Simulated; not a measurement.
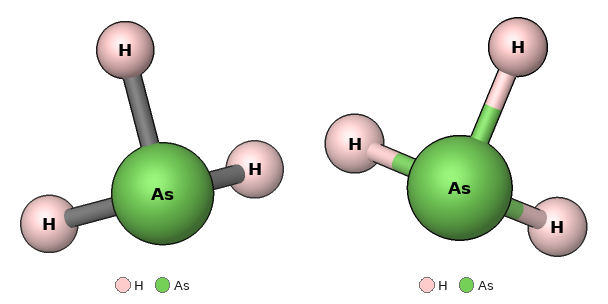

Two views of one molecule.

The computed structure is the end point of a PBE0-D4/def2-TZVP optimisation.

Description:

It has 4 atoms: 1 arsenic and 3 hydrogen (AsH₃). The point group is C3v. Coordination: 1 As trigonal pyramidal.

A run of the PBE0-D4/def2-TZVP relaxation behind this (4 atoms in its input) needed 1.1 s of wall time on 8 threads of Intel Xeon 6975P-C. The host was shared with other jobs. The program was a development build.
